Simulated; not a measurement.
CH5BF2O

Input

```
crystal:
  periodic: [false, false, false]
  atoms:
    - {symbol: B, position_ang: [-0.360629, -0.078443, -0.717968]}
    - {symbol: O, position_ang: [0.768334, 0.939805, -0.999151]}
    - {symbol: F, position_ang: [-0.251328, -1.178083, -1.481843]}
    - {symbol: F, position_ang: [-1.566073, 0.548039, -0.714127]}
    - {symbol: H, position_ang: [0.681962, 0.483019, 0.142679]}
    - {symbol: C, position_ang: [0.104201, -0.501811, 0.953689]}
    - {symbol: H, position_ang: [0.395738, 1.824478, -1.090958]}
    - {symbol: H, position_ang: [0.161797, 0.214755, 1.780674]}
    - {symbol: H, position_ang: [0.911044, -1.229908, 1.028440]}
    - {symbol: H, position_ang: [-0.845046, -1.021750, 1.098564]}
basis:
  gaussian: {orbitals: def2-TZVPP}
hamiltonian: {xc: pbe0, dispersion: d4}
output: {orbitals: {seedname: orbitals}}
```

Launched as:

```sh
dft run in.yaml --threads 4 --pin off --events-out ev --progress --plain --max-ram 9574MiB
```

A transition-state structure; geometry: PBE0-D4/def2-TZVP.

Theory: RKS PBE0-D4/def2-TZVPP.

Predict the electron density and electron localisation function between the atoms.

Answer. B–F (1.34 Å): ρ at the midpoint is about 2.1 e/Å³; the ELF peaks at about 0.85 between the atoms: a shared but strongly polarised pair.

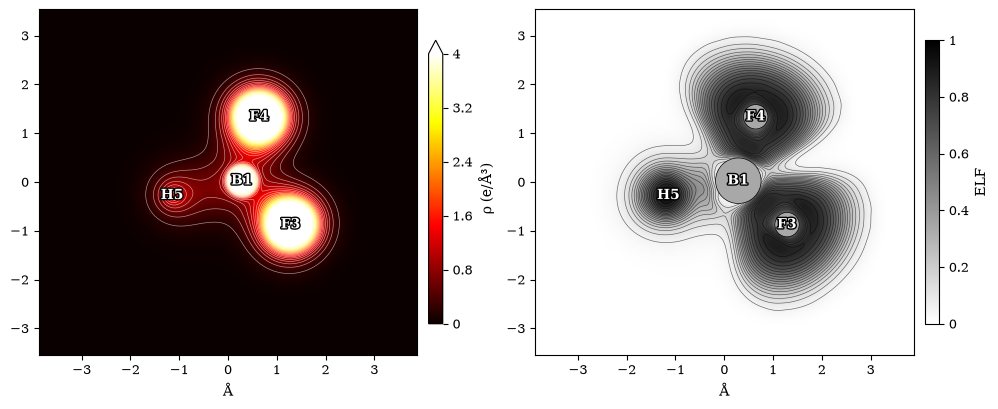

Computed electron density and electron localisation function on the plane of atoms F3, B1 and F4, in this order. Grey discs cover the atomic cores in the ELF map. 

A run of the PBE0-D4/def2-TZVPP calculation behind this (10 atoms in its input) took 2.1 s of wall time on 4 threads of Arm Neoverse V1. The host was shared, so the time is rough. The program was a development build.
